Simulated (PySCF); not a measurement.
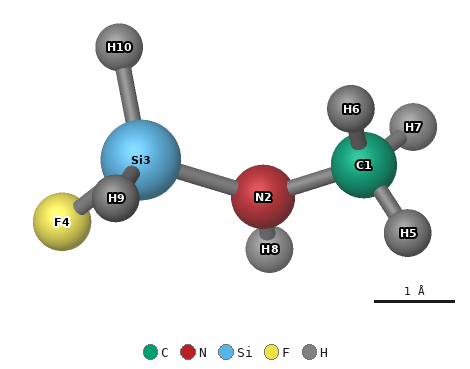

**Figure 1.** The structure as given in the input (ball-and-stick view, seen at a tilt; atoms are numbered from 1 in the order of the input). Bond lengths as drawn: C–H 1.09 Å, C–N 1.44 Å, F–Si 1.61 Å, H–N 1.01 Å, H–Si 1.46 Å and N–Si 1.70 Å.

# Run report: CH6FNSi, NMR shielding calculation

System: CH6FNSi.
Method: GIAO M06-2X/6-31G NMR shielding, non-relativistic, gas phase (PySCF 2.14.0).

The run did not end well. The geometry comes from this level: GFN2-xTB.

## Input file
```
{"job": {"kind": "nmr", "xc": "M06-2X", "basis": "6-31G", "pop": true, "scf": {"diis": false, "max_cycle": 5}}, "charge": 0, "multiplicity": 1}
C     -1.426201    -0.151688    -0.011138
N     -0.142283     0.370362    -0.398943
Si     1.375659    -0.084095     0.226894
F      2.395825     0.856281    -0.586934
H     -2.054609     0.622275     0.441326
H     -1.283881    -0.945633     0.717928
H     -1.960510    -0.566109    -0.871273
H     -0.201940     1.111785    -1.078412
H      1.563172     0.249471     1.635037
H      1.743651    -1.457995    -0.097013
```

The first line tells a small driver script what to run in PySCF; the rest is the geometry in Å.

Launch command:
```bash
OMP_NUM_THREADS=1 python <driver script> task.json out
```

## The program's output
```
final grid: 77968 points
cycle   1  E = -485.5718082635  dE =  4.232e-01  |g| = 5.375e-01  |ddm| = 2.704e+00
cycle   2  E = -485.5720277910  dE = -2.195e-04  |g| = 5.986e-01  |ddm| = 9.515e-01
cycle   3  E = -485.5655473059  dE =  6.480e-03  |g| = 6.353e-01  |ddm| = 8.537e-01
cycle   4  E = -485.5486711712  dE =  1.688e-02  |g| = 7.103e-01  |ddm| = 9.409e-01
cycle   5  E = -485.5392852398  dE =  9.386e-03  |g| = 7.522e-01  |ddm| = 1.009e+00
SCF not converged, last energy = -485.5392852398
```

## Outcome

| quantity | value |
| --- | --- |
| outcome | not converged |
| total energy | −485.539285 hartree |
| HOMO | −9.14 eV |
| LUMO | 0.82 eV |
| dipole moment | 3.52 D |
| hardware | 1 CPU thread, shared host |
| wall time | 1 s |
| peak memory | 0.38 GiB |

## Diagnosis

Some settings of this run were drawn to be unusual or wrong. The run did not converge. At least one of its steps failed, so the values that rest on that step are not results.

Hardware: one thread of Arm Neoverse V2. The machine was shared with other jobs.
